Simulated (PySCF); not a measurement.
# [Dy(HCOO)]2+: forces at shaken geometries

How stiff is [Dy(HCOO)]2+? Its atoms are displaced at random by several amounts. The species was built from a template and needn't be a known compound.

Method: BP86, Dy lcecp-1-SVP with ECP55, O def2-SVP, C def2-SVP, H def2-SVP; scalar-relativistic core potentials, no spin–orbit coupling; program: PySCF 2.14.0.

3 further runs of the same task are left out: 2 for a known fault of the program, 1 that didn't finish.

## (1) The system as given

5 atoms, charge 2, spin multiplicity 1.

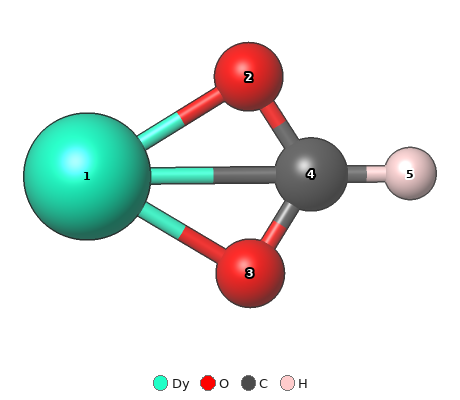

The structure; dysprosium teal, oxygen red, carbon dark grey, hydrogen pink; atoms are numbered from 1 in the order of the file.

Geometry (Å):

```xyz
5
CHDyO2
Dy    0.00000    0.00000   -0.26175
O     1.10036    0.00000    1.56692
O    -1.10036    0.00000    1.56692
C     0.00000    0.00000    2.26124
H     0.00000    0.00000    3.37825
```

Formal oxidation states: Dy +3. Ligands: HCOO is formate. Each metal's 9 4f electrons lie in its core potential, so multiplicities, spins and levels count the valence alone. An earlier session relaxed this geometry at BP86, Dy lcecp-1-SVP with ECP55, O def2-SVP, C def2-SVP, H def2-SVP (singlet, point group C2v).

Its energy there is -225.518880 Eh.

## (2) Atoms moved at random, σ = 0.06 Å

The input, run.py (the lines that set the calculation):

```python
mol = gto.M(atom='''
Dy    -0.04774    -0.01126    -0.22025
O      1.18953    -0.04997     1.61176
O     -1.02411     0.07314     1.46041
C     -0.02529    -0.01927     2.26180
H     -0.09239     0.00736     3.39786''',
    basis={'Dy': 'lcecp-1-SVP', 'O': 'def2-SVP', 'C': 'def2-SVP', 'H': 'def2-SVP'},
    ecp={'Dy': 'lcecp-1-SVP'},
    charge=2, spin=0)
mf = dft.RKS(mol, xc='B88,P86')
mf.grids.atom_grid = (50, 194)  # f atoms: unpruned, at least (60, 302)
mf = mf.density_fit()  # fitting sets: Dy AutoAux, O def2-universal-JKFIT, C def2-universal-JKFIT, H def2-universal-JKFIT
mf.conv_tol = 1e-08; mf.max_cycle = 55
mf.kernel(dm0)  # dm0: the density of the relaxed state
```

Run with:

```bash
$ OMP_NUM_THREADS=2 python run.py
```

The log of the run:

```text
init E= -225.451025233408
  HOMO = -0.733120131652846  LUMO = -0.555083479978235  gap/eV = 4.84462
cycle= 1 E= -225.493656201745  delta_E= -0.0426  |g|= 0.174  |ddm|= 0.519
  HOMO = -0.656796658626452  LUMO = -0.531421067539298  gap/eV = 3.41164
cycle= 2 E= -225.423654556902  delta_E= 0.07  |g|= 0.604  |ddm|= 0.595
  HOMO = -0.698257055194228  LUMO = -0.528148089236297  gap/eV = 4.62890
cycle= 3 E= -225.499628287961  delta_E= -0.076  |g|= 0.0707  |ddm|= 0.465
  HOMO = -0.698395181107933  LUMO = -0.531630221536368  gap/eV = 4.53791
cycle= 4 E= -225.500516524771  delta_E= -0.000888  |g|= 0.0302  |ddm|= 0.07
  HOMO = -0.699938992144754  LUMO = -0.531764692198204  gap/eV = 4.57626
cycle= 5 E= -225.500698663012  delta_E= -0.000182  |g|= 0.00698  |ddm|= 0.022
  HOMO = -0.699400583549609  LUMO = -0.531707992787339  gap/eV = 4.56315
cycle= 6 E= -225.500706005364  delta_E= -7.34e-06  |g|= 0.00319  |ddm|= 0.00865
  HOMO = -0.69962089208022  LUMO = -0.531638419661115  gap/eV = 4.57104
cycle= 7 E= -225.50070887937  delta_E= -2.87e-06  |g|= 0.000315  |ddm|= 0.00391
  HOMO = -0.699643713632942  LUMO = -0.531652089118023  gap/eV = 4.57128
cycle= 8 E= -225.500708901967  delta_E= -2.26e-08  |g|= 4.41e-05  |ddm|= 0.000313
  HOMO = -0.699646277284339  LUMO = -0.531652284261061  gap/eV = 4.57135
cycle= 9 E= -225.500708902394  delta_E= -4.26e-10  |g|= 7.45e-06  |ddm|= 4.39e-05
  HOMO = -0.699649110599786  LUMO = -0.531652290539295  gap/eV = 4.57143
Extra cycle  E= -225.500708902318  delta_E= 7.57e-11  |g|= 2.03e-05  |ddm|= 2.43e-05
converged SCF energy = -225.500708902318
```

Wall time 3.7 s (2 threads of Arm Neoverse V1, shared host).

Result: E = -225.500709 Eh (+0.494 eV from the relaxed state), HOMO -19.04 eV, LUMO -14.47 eV, Mulliken charge on Dy1 +1.77 e, largest force component 4.274 eV/Å. 

```csv
atom,Fx,Fy,Fz (eV/Å)
Dy1,2.136,-0.112,-2.641
O2,-3.457,-0.124,1.187
O3,-2.909,0.024,2.301
C4,4.274,0.389,-0.208
H5,-0.044,-0.176,-0.638
```

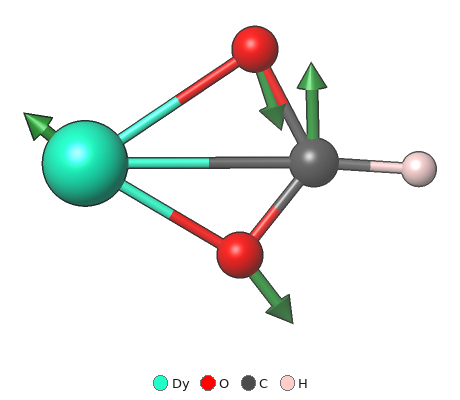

Forces as arrows, the longest for the largest force.

## (3) Atoms moved at random, σ = 0.03 Å

Changes to run.py (the lines that set the calculation) since step 2:

```diff
@@ -1,7 +1,7 @@
 mol = gto.M(atom='''
-Dy    -0.04774    -0.01126    -0.22025
-O      1.18953    -0.04997     1.61176
-O     -1.02411     0.07314     1.46041
-C     -0.02529    -0.01927     2.26180
-H     -0.09239     0.00736     3.39786''',
+Dy     0.02946     0.02055    -0.21558
+O      1.10778     0.01387     1.59510
+O     -1.10422    -0.00309     1.58149
+C     -0.00753    -0.00760     2.16662
+H     -0.02549    -0.02374     3.38396''',
     basis={'Dy': 'lcecp-1-SVP', 'O': 'def2-SVP', 'C': 'def2-SVP', 'H': 'def2-SVP'},
```

Run with:

```bash
$ OMP_NUM_THREADS=2 python run.py
```

The log of the run:

```text
init E= -225.538178175765
  HOMO = -0.697871218442897  LUMO = -0.539540587974006  gap/eV = 4.30840
cycle= 1 E= -225.497496471613  delta_E= 0.0407  |g|= 0.132  |ddm|= 0.34
  HOMO = -0.686281708175326  LUMO = -0.545264674670009  gap/eV = 3.83727
cycle= 2 E= -225.489198748966  delta_E= 0.0083  |g|= 0.252  |ddm|= 0.274
  HOMO = -0.68330859331007  LUMO = -0.543839269465801  gap/eV = 3.79515
cycle= 3 E= -225.50092074116  delta_E= -0.0117  |g|= 0.0459  |ddm|= 0.196
  HOMO = -0.688017536753051  LUMO = -0.54021967060377  gap/eV = 4.02178
cycle= 4 E= -225.501303822651  delta_E= -0.000383  |g|= 0.0264  |ddm|= 0.0698
  HOMO = -0.687771903376071  LUMO = -0.540410533618761  gap/eV = 4.00991
cycle= 5 E= -225.501439632897  delta_E= -0.000136  |g|= 0.00792  |ddm|= 0.0224
  HOMO = -0.687367275081041  LUMO = -0.540856001189187  gap/eV = 3.98677
cycle= 6 E= -225.501454166028  delta_E= -1.45e-05  |g|= 0.00185  |ddm|= 0.00934
  HOMO = -0.687532946564012  LUMO = -0.540955262596419  gap/eV = 3.98858
cycle= 7 E= -225.501454961893  delta_E= -7.96e-07  |g|= 0.000162  |ddm|= 0.00174
  HOMO = -0.687507198749426  LUMO = -0.540947508363974  gap/eV = 3.98809
cycle= 8 E= -225.50145496813  delta_E= -6.24e-09  |g|= 3.96e-05  |ddm|= 0.0002
  HOMO = -0.687516667208008  LUMO = -0.540941068248974  gap/eV = 3.98853
Extra cycle  E= -225.50145496654  delta_E= 1.59e-09  |g|= 9.18e-05  |ddm|= 0.000156
converged SCF energy = -225.50145496654
```

Run time: 3.5 s. Hardware: 2 threads of Arm Neoverse V1, shared host.

It gives: E = -225.501455 Eh (+0.474 eV from the relaxed state), HOMO -18.71 eV, LUMO -14.72 eV, Mulliken charge on Dy1 +1.80 e, largest force component 8.228 eV/Å. 

```csv
atom,Fx,Fy,Fz (eV/Å)
Dy1,-0.026,0.025,-1.306
O2,1.995,0.026,-2.159
O3,-2.278,-0.002,-2.553
C4,0.207,-0.057,8.228
H5,0.103,0.008,-2.211
```

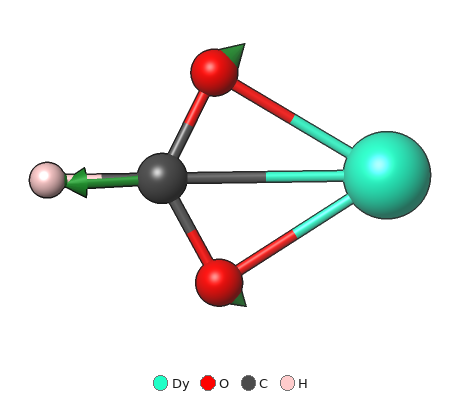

Forces as arrows, the longest for the largest force.

## (4) Atoms moved at random, σ = 0.1 Å

Changes to run.py (the lines that set the calculation) since step 3:

```diff
@@ -1,7 +1,7 @@
 mol = gto.M(atom='''
-Dy     0.02946     0.02055    -0.21558
-O      1.10778     0.01387     1.59510
-O     -1.10422    -0.00309     1.58149
-C     -0.00753    -0.00760     2.16662
-H     -0.02549    -0.02374     3.38396''',
+Dy    -0.00680    -0.01683    -0.15615
+O      1.17569     0.06416     1.63487
+O     -1.06536     0.09321     1.45041
+C     -0.03501    -0.09360     2.21603
+H     -0.06852    -0.04694     3.36642''',
     basis={'Dy': 'lcecp-1-SVP', 'O': 'def2-SVP', 'C': 'def2-SVP', 'H': 'def2-SVP'},
```

Run with:

```bash
$ OMP_NUM_THREADS=2 python run.py
```

The log of the run:

```text
init E= -225.430343518047
  HOMO = -0.751935473413352  LUMO = -0.571042353194786  gap/eV = 4.92235
cycle= 1 E= -225.486992282981  delta_E= -0.0566  |g|= 0.165  |ddm|= 0.66
  HOMO = -0.68406495030575  LUMO = -0.533905266607606  gap/eV = 4.08605
cycle= 2 E= -225.463721007863  delta_E= 0.0233  |g|= 0.367  |ddm|= 0.427
  HOMO = -0.713295580108978  LUMO = -0.534948939578846  gap/eV = 4.85306
cycle= 3 E= -225.490256998639  delta_E= -0.0265  |g|= 0.122  |ddm|= 0.335
  HOMO = -0.710721026676057  LUMO = -0.538313768011523  gap/eV = 4.69144
cycle= 4 E= -225.493072973588  delta_E= -0.00282  |g|= 0.0311  |ddm|= 0.103
  HOMO = -0.712649099029983  LUMO = -0.538773238491676  gap/eV = 4.73140
cycle= 5 E= -225.493280057133  delta_E= -0.000207  |g|= 0.00668  |ddm|= 0.0253
  HOMO = -0.712033018478849  LUMO = -0.538716830117548  gap/eV = 4.71617
cycle= 6 E= -225.493287000058  delta_E= -6.94e-06  |g|= 0.00304  |ddm|= 0.00865
  HOMO = -0.71224191877979  LUMO = -0.538676092226399  gap/eV = 4.72297
cycle= 7 E= -225.493289303856  delta_E= -2.3e-06  |g|= 0.000266  |ddm|= 0.00359
  HOMO = -0.712250181756771  LUMO = -0.538691212187361  gap/eV = 4.72278
cycle= 8 E= -225.493289320182  delta_E= -1.63e-08  |g|= 4.95e-05  |ddm|= 0.000304
  HOMO = -0.712249421441789  LUMO = -0.538689987214417  gap/eV = 4.72279
cycle= 9 E= -225.493289320732  delta_E= -5.5e-10  |g|= 7.21e-06  |ddm|= 5.15e-05
  HOMO = -0.712251185191722  LUMO = -0.538690295678481  gap/eV = 4.72283
Extra cycle  E= -225.4932893207  delta_E= 3.14e-11  |g|= 1.44e-05  |ddm|= 1.79e-05
converged SCF energy = -225.4932893207
```

Run time: 3 s. Hardware: 2 threads of Arm Neoverse V1, shared host.

Result: E = -225.493289 Eh (+0.696 eV from the relaxed state), HOMO -19.38 eV, LUMO -14.66 eV, Mulliken charge on Dy1 +1.72 e, largest force component 4.273 eV/Å. 

```csv
atom,Fx,Fy,Fz (eV/Å)
Dy1,2.197,0.052,-4.273
O2,-2.714,-1.170,0.612
O3,-2.454,-0.642,2.685
C4,3.274,2.468,1.887
H5,-0.303,-0.709,-0.912
```

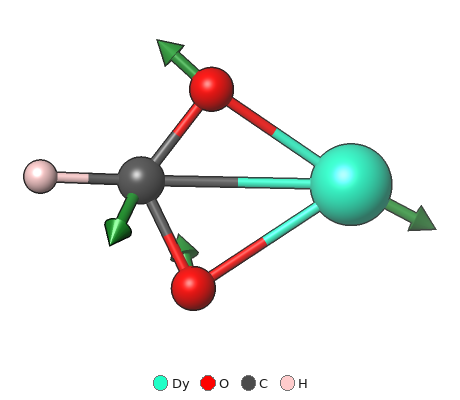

Forces as arrows, the longest for the largest force.

## (5) The displacements side by side

| σ (Å) | energy rise (eV) | harmonic estimate −½ F·u (eV) | largest force component (eV/Å) |
| --- | --- | --- | --- |
| 0.06 | 0.494 | 0.525 | 4.27 |
| 0.03 | 0.474 | 0.465 | 8.23 |
| 0.1 | 0.696 | 0.765 | 4.27 |

Every displacement raises the energy. For a harmonic well the rise equals −½ F·u; the two differ by at most 10 % here (a move with σ = 0.1 Å), from anharmonicity, the grid and the small forces left at the relaxed point. These are double-zeta-type bases without diffuse functions. Spin–orbit coupling is left out.
